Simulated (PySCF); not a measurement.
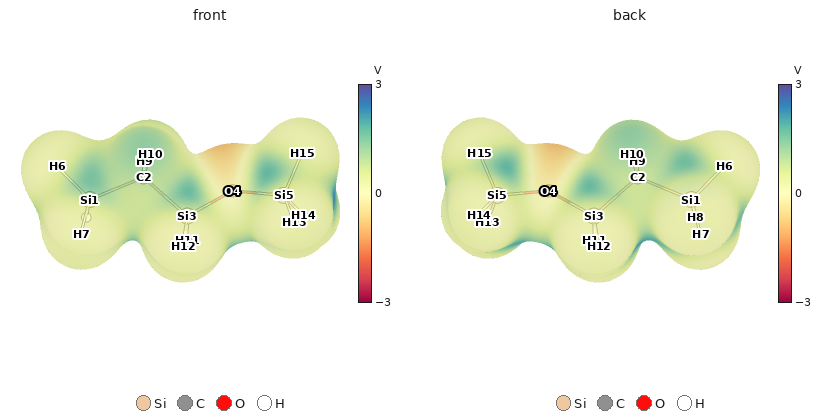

Figure 1: CH$_{10}$OSi$_{3}$ (SMILES [SiH3]C[SiH2]O[SiH3]). The electrostatic potential painted on the density surface at 0.004 e/bohr³, seen from the front and from behind; red is negative and blue positive.

Geometry: PBE0-D3(BJ)/def2-SVP.

Computed with PySCF, PBE0/def2-SVPD, SCF density, gas phase.

```yaml
atoms:
  - { symbol: Si, position_ang: [-2.8999, -0.5231, -0.2371] }
  - { symbol: C, position_ang: [-1.3022, 0.4392, 0.0197] }
  - { symbol: Si, position_ang: [0.2672, -0.4798, -0.3946] }
  - { symbol: O, position_ang: [1.5614, 0.5469, -0.2213] }
  - { symbol: Si, position_ang: [3.2109, 0.6899, -0.2395] }
  - { symbol: H, position_ang: [-4.0744, 0.2686, 0.2409] }
  - { symbol: H, position_ang: [-2.8627, -1.8145, 0.5169] }
  - { symbol: H, position_ang: [-3.0935, -0.8332, -1.6868] }
  - { symbol: H, position_ang: [-1.2487, 0.7612, 1.0741] }
  - { symbol: H, position_ang: [-1.3430, 1.3555, -0.5945] }
  - { symbol: H, position_ang: [0.2186, -0.9801, -1.8033] }
  - { symbol: H, position_ang: [0.4358, -1.6487, 0.5233] }
  - { symbol: H, position_ang: [3.8299, -0.2885, 0.7064] }
  - { symbol: H, position_ang: [3.7425, 0.4343, -1.6128] }
  - { symbol: H, position_ang: [3.5683, 2.0750, 0.1776] }
```

> Where is the surface potential most negative and most positive?

The most negative region (about −0.8 V, or −18 kcal/mol for a unit charge) lies over O4, the most positive (about +2.2 V, or +51 kcal/mol for a unit charge) over Si3 and Si5.

The TDDFT PBE0/def2-SVPD run behind this (15 atoms in its input) took 27 s of wall time on one thread of Arm Neoverse V2, with a peak memory of 0.84 GiB. The host was shared with other jobs.
